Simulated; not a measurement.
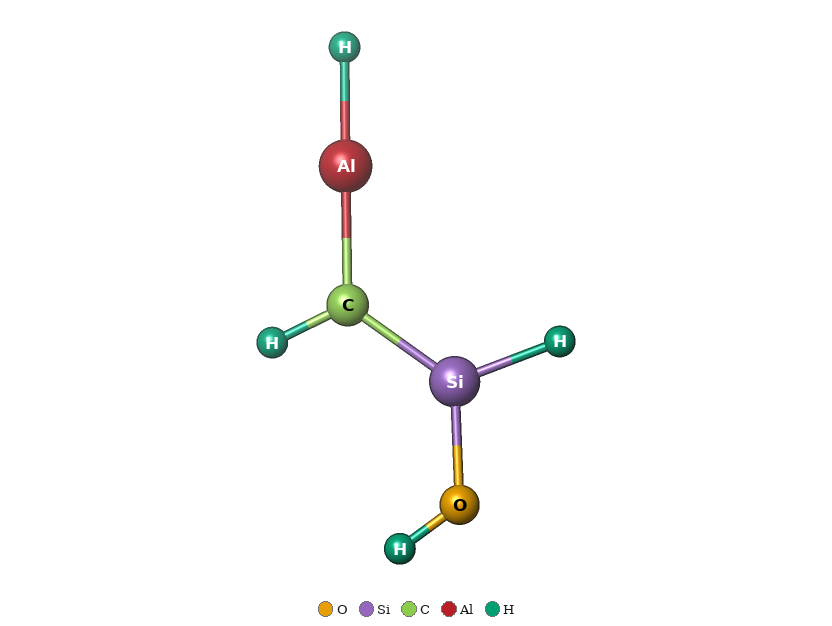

All atoms lie in one plane, which faces the viewer. The species has charge +1 and is a spin singlet. The geometry was computed by an optimisation with PBE-D4/def2-SVP. No frequency run is at hand to confirm it as a minimum.

> Which symmetry elements does this geometry have?

It has 1 mirror plane, so the point group is Cs. The group has 2 operations. The geometry is achiral, and symmetry allows a dipole moment.

Run time: the calculation behind this (8 atoms in its input) took 8.5 s on 2 threads of Intel Xeon 6975P-C. The host was shared, so the time is rough. The program was a development build.
